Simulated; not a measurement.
## C$_{2}$H$_{8}$AlN: geometry relaxation (part 2 of 2)

C$_{2}$H$_{8}$AlN; RKS PBE0-D4/def2-TZVP. The geometry: PBE-D4/def2-SVP start.

Geometry of the input (Å):
```
C  -1.3251  1.3577  -0.5780
Al -0.6196  -0.0542  0.6087
C  1.3324  -0.3276  0.7775
N  0.7767  -1.2163  -0.3376
H  -2.2057  1.0025  -1.1546
H  -1.6598  2.2462  -0.0005
H  -0.5702  1.7209  -1.3078
H  -1.5560  -0.9938  1.5123
H  2.0922  0.3704  0.3807
H  1.7724  -0.9443  1.5824
H  1.1427  -0.9936  -1.2710
H  0.8969  -2.2232  -0.1782
```

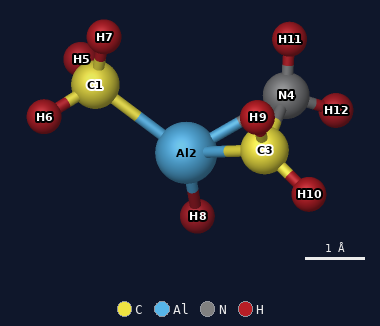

**Figure 1.** The geometry at step 8 of the log (ball-and-stick view, seen at a tilt; atoms are numbered from 1 in the order of the input).

Trajectory as extended XYZ, continued
```
12
Properties=species:S:1:pos:R:3:forces:R:3 step=3 energy=-10285.65567
C    -1.3096    1.3446   -0.5741   -0.0034  -0.0054   0.0027
Al   -0.6108   -0.0663    0.5909    0.0428  -0.0370  -0.0373
C     1.3191   -0.3178    0.7689   -0.0070   0.0153   0.0305
N     0.7614   -1.2093   -0.3361   -0.0247   0.0355   0.0202
H    -2.1703    1.0015   -1.1556   -0.0123  -0.0034  -0.0096
H    -1.6470    2.2074    0.0086   -0.0049   0.0143   0.0103
H    -0.5573    1.7114   -1.2786    0.0133   0.0056  -0.0072
H    -1.5396   -0.9844    1.5005   -0.0085  -0.0064   0.0091
H     2.0619    0.3685    0.3696    0.0029   0.0055  -0.0233
H     1.7599   -0.9222    1.5575    0.0057  -0.0206  -0.0011
H     1.1263   -0.9917   -1.2524    0.0054   0.0171  -0.0191
H     0.8830   -2.1970   -0.1651   -0.0094  -0.0205   0.0250
12
Properties=species:S:1:pos:R:3:forces:R:3 step=4 energy=-10285.65420 accepted=F
C    -1.3134    1.3461   -0.5736    0.0175  -0.0192  -0.0128
Al   -0.6143   -0.0724    0.5826    0.0335   0.0000   0.0090
C     1.3157   -0.3148    0.7728    0.0402  -0.0475  -0.0437
N     0.7680   -1.2094   -0.3336   -0.1177   0.0051  -0.0179
H    -2.1770    1.0095   -1.1543   -0.0140  -0.0061  -0.0128
H    -1.6450    2.2085    0.0128   -0.0008   0.0091   0.0187
H    -0.5606    1.7113   -1.2785    0.0078   0.0115  -0.0122
H    -1.5477   -0.9789    1.4996    0.0032  -0.0226  -0.0071
H     2.0573    0.3630    0.3587    0.0257   0.0645   0.0550
H     1.7635   -0.9303    1.5484    0.0213   0.0470   0.0639
H     1.1402   -0.9925   -1.2469   -0.0021  -0.0116  -0.0286
H     0.8903   -2.1953   -0.1540   -0.0147  -0.0302  -0.0115
12
Properties=species:S:1:pos:R:3:forces:R:3 step=5 energy=-10285.65615
C    -1.3095    1.3443   -0.5746   -0.0002  -0.0022   0.0005
Al   -0.6100   -0.0698    0.5872    0.0001  -0.0065  -0.0047
C     1.3198   -0.3158    0.7702    0.0112   0.0022   0.0197
N     0.7603   -1.2080   -0.3336   -0.0091   0.0016  -0.0159
H    -2.1695    1.0032   -1.1588   -0.0024  -0.0002  -0.0032
H    -1.6477    2.2052    0.0112   -0.0011   0.0030   0.0029
H    -0.5557    1.7140   -1.2766    0.0035   0.0034  -0.0023
H    -1.5398   -0.9867    1.4984   -0.0007  -0.0030   0.0012
H     2.0610    0.3693    0.3654   -0.0008   0.0053  -0.0037
H     1.7640   -0.9229    1.5553    0.0051   0.0015   0.0025
H     1.1253   -0.9920   -1.2506    0.0014  -0.0006  -0.0052
H     0.8788   -2.1959   -0.1592   -0.0070  -0.0043   0.0081
12
Properties=species:S:1:pos:R:3:forces:R:3 step=6 energy=-10285.65615 accepted=F
C    -1.3107    1.3451   -0.5744   -0.0072   0.0000   0.0028
Al   -0.6099   -0.0691    0.5859    0.0115  -0.0076  -0.0077
C     1.3204   -0.3150    0.7692    0.0011  -0.0021   0.0148
N     0.7611   -1.2067   -0.3356   -0.0255  -0.0038   0.0275
H    -2.1695    1.0038   -1.1602   -0.0007  -0.0006  -0.0025
H    -1.6507    2.2046    0.0123   -0.0004   0.0044   0.0013
H    -0.5561    1.7162   -1.2747    0.0043   0.0049  -0.0034
H    -1.5366   -0.9889    1.4989    0.0025   0.0017  -0.0074
H     2.0628    0.3691    0.3648   -0.0061   0.0064  -0.0033
H     1.7628   -0.9221    1.5550    0.0114  -0.0020   0.0032
H     1.1327   -0.9976   -1.2507    0.0071   0.0126  -0.0348
H     0.8710   -2.1945   -0.1564    0.0019  -0.0141   0.0095
12
Properties=species:S:1:pos:R:3:forces:R:3 step=7 energy=-10285.65624
C    -1.3096    1.3446   -0.5746    0.0004   0.0003  -0.0001
Al   -0.6100   -0.0707    0.5859   -0.0016   0.0005   0.0012
C     1.3203   -0.3154    0.7705    0.0040   0.0001   0.0100
N     0.7602   -1.2077   -0.3337   -0.0040  -0.0048  -0.0082
H    -2.1691    1.0041   -1.1601    0.0006   0.0005  -0.0009
H    -1.6484    2.2047    0.0122   -0.0002  -0.0006   0.0008
H    -0.5552    1.7155   -1.2755    0.0003   0.0014   0.0004
H    -1.5392   -0.9885    1.4976    0.0007  -0.0013  -0.0025
H     2.0601    0.3705    0.3644   -0.0025   0.0035  -0.0015
H     1.7660   -0.9222    1.5550    0.0044   0.0025  -0.0007
H     1.1268   -0.9944   -1.2507    0.0019  -0.0024  -0.0017
H     0.8751   -2.1957   -0.1567   -0.0039   0.0005   0.0031
12
Properties=species:S:1:pos:R:3:forces:R:3 step=8 energy=-10285.65639
C    -1.3088    1.3468   -0.5722    0.0023   0.0027   0.0005
Al   -0.6121   -0.0735    0.5837    0.0036   0.0027  -0.0072
C     1.3191   -0.3140    0.7702   -0.0126  -0.0120   0.0023
N     0.7594   -1.2094   -0.3336    0.0328   0.0167   0.0014
H    -2.1708    1.0106   -1.1565   -0.0034  -0.0001   0.0009
H    -1.6427    2.2070    0.0174   -0.0002  -0.0006  -0.0041
H    -0.5549    1.7156   -1.2748    0.0011   0.0031   0.0053
H    -1.5443   -0.9980    1.4849    0.0002  -0.0025   0.0036
H     2.0482    0.3799    0.3581   -0.0038   0.0025  -0.0052
H     1.7785   -0.9162    1.5502   -0.0015   0.0016   0.0012
H     1.1392   -1.0077   -1.2481   -0.0139  -0.0075   0.0015
H     0.8662   -2.1961   -0.1452   -0.0045  -0.0066   0.0000
12
Properties=species:S:1:pos:R:3:forces:R:3 step=9 energy=-10285.65649
C    -1.3082    1.3490   -0.5707   -0.0022  -0.0013  -0.0041
Al   -0.6130   -0.0759    0.5806    0.0059   0.0077   0.0032
C     1.3184   -0.3125    0.7684   -0.0112  -0.0140  -0.0109
N     0.7606   -1.2125   -0.3329    0.0128   0.0077   0.0132
H    -2.1670    1.0141   -1.1605    0.0005   0.0023  -0.0015
H    -1.6468    2.2060    0.0210    0.0007  -0.0039   0.0013
H    -0.5514    1.7231   -1.2674   -0.0014  -0.0004   0.0023
H    -1.5437   -1.0032    1.4812    0.0002   0.0005  -0.0016
H     2.0421    0.3844    0.3515   -0.0029   0.0001   0.0006
H     1.7830   -0.9100    1.5490    0.0012   0.0011  -0.0039
H     1.1414   -1.0192   -1.2487   -0.0026  -0.0012   0.0034
H     0.8615   -2.1985   -0.1373   -0.0011   0.0013  -0.0021
12
Properties=species:S:1:pos:R:3:forces:R:3 step=10 energy=-10285.65652
C    -1.3086    1.3492   -0.5711    0.0021   0.0023  -0.0011
Al   -0.6124   -0.0752    0.5803   -0.0021  -0.0055   0.0001
C     1.3188   -0.3125    0.7678   -0.0040  -0.0085  -0.0120
N     0.7611   -1.2135   -0.3320   -0.0026  -0.0008   0.0088
H    -2.1647    1.0158   -1.1657    0.0048  -0.0021   0.0035
H    -1.6507    2.2025    0.0236   -0.0016   0.0018  -0.0006
H    -0.5497    1.7281   -1.2629   -0.0022   0.0004   0.0008
H    -1.5430   -1.0035    1.4801    0.0000   0.0023  -0.0007
H     2.0397    0.3860    0.3488    0.0000  -0.0016   0.0009
H     1.7867   -0.9086    1.5474    0.0004   0.0037  -0.0006
H     1.1417   -1.0240   -1.2485    0.0037   0.0023   0.0011
H     0.8582   -2.1995   -0.1338    0.0015   0.0056  -0.0002
12
Properties=species:S:1:pos:R:3:forces:R:3 step=11 energy=-10285.65655
C    -1.3079    1.3498   -0.5705    0.0007   0.0005  -0.0014
Al   -0.6126   -0.0754    0.5802    0.0008  -0.0001   0.0003
C     1.3185   -0.3128    0.7665    0.0020   0.0002  -0.0005
N     0.7608   -1.2146   -0.3317   -0.0053  -0.0039   0.0021
H    -2.1613    1.0145   -1.1678    0.0017   0.0003   0.0011
H    -1.6543    2.2013    0.0246   -0.0018   0.0002  -0.0004
H    -0.5484    1.7322   -1.2597   -0.0012  -0.0011   0.0012
H    -1.5439   -1.0027    1.4803    0.0003   0.0009  -0.0010
H     2.0384    0.3860    0.3462   -0.0005   0.0002   0.0012
H     1.7880   -0.9071    1.5465    0.0002  -0.0002  -0.0009
H     1.1420   -1.0261   -1.2482    0.0019   0.0000  -0.0009
H     0.8577   -2.2003   -0.1324    0.0010   0.0030  -0.0008
12
Properties=species:S:1:pos:R:3:forces:R:3 step=12 energy=-10285.65655
C    -1.3077    1.3503   -0.5701    0.0003   0.0008  -0.0009
Al   -0.6122   -0.0749    0.5806   -0.0006   0.0006   0.0022
C     1.3189   -0.3132    0.7660    0.0023   0.0020   0.0045
N     0.7602   -1.2150   -0.3315   -0.0029  -0.0012  -0.0032
H    -2.1584    1.0129   -1.1700    0.0004  -0.0002  -0.0008
H    -1.6586    2.2003    0.0244    0.0006  -0.0016  -0.0001
H    -0.5473    1.7351   -1.2569   -0.0010   0.0000   0.0006
H    -1.5439   -1.0014    1.4808    0.0001  -0.0001  -0.0001
H     2.0383    0.3858    0.3452    0.0001  -0.0005  -0.0010
H     1.7892   -0.9073    1.5455   -0.0002   0.0001   0.0005
H     1.1415   -1.0272   -1.2481    0.0009  -0.0005  -0.0017
H     0.8570   -2.2006   -0.1317   -0.0001   0.0005  -0.0001
12
Properties=species:S:1:pos:R:3:forces:R:3 step=13 energy=-10285.65656
C    -1.3072    1.3505   -0.5699   -0.0011   0.0019   0.0009
Al   -0.6116   -0.0739    0.5817   -0.0004   0.0007  -0.0007
C     1.3194   -0.3136    0.7654    0.0026   0.0044   0.0034
N     0.7592   -1.2151   -0.3314   -0.0018  -0.0020  -0.0029
H    -2.1540    1.0103   -1.1738   -0.0002   0.0001  -0.0009
H    -1.6643    2.1983    0.0242    0.0012  -0.0022  -0.0012
H    -0.5456    1.7392   -1.2531   -0.0004  -0.0002   0.0008
H    -1.5435   -0.9997    1.4824    0.0000  -0.0002   0.0007
H     2.0387    0.3850    0.3437    0.0003   0.0006   0.0001
H     1.7902   -0.9075    1.5448    0.0000  -0.0017   0.0002
H     1.1401   -1.0280   -1.2484    0.0003   0.0004  -0.0011
H     0.8555   -2.2006   -0.1315   -0.0005  -0.0020   0.0005
```

Summary

| quantity | value |
| --- | --- |
| outcome | converged |
| total energy | −10285.6566 eV |
| mean-field energy | −10285.4859 eV |
| dispersion energy | −0.1707 eV |
| SCF solution under orbital rotations | stable |
| largest force (length of the vector) at the end | 0.006 eV/Å |
| dipole moment | 3.13 D |
| hardware | 2 threads of Intel Xeon @ 3.00GHz, 11 GiB of memory available, shared host |
| wall time | 48 s (CPU time 93 s) |
| peak memory | 0.44 GiB |
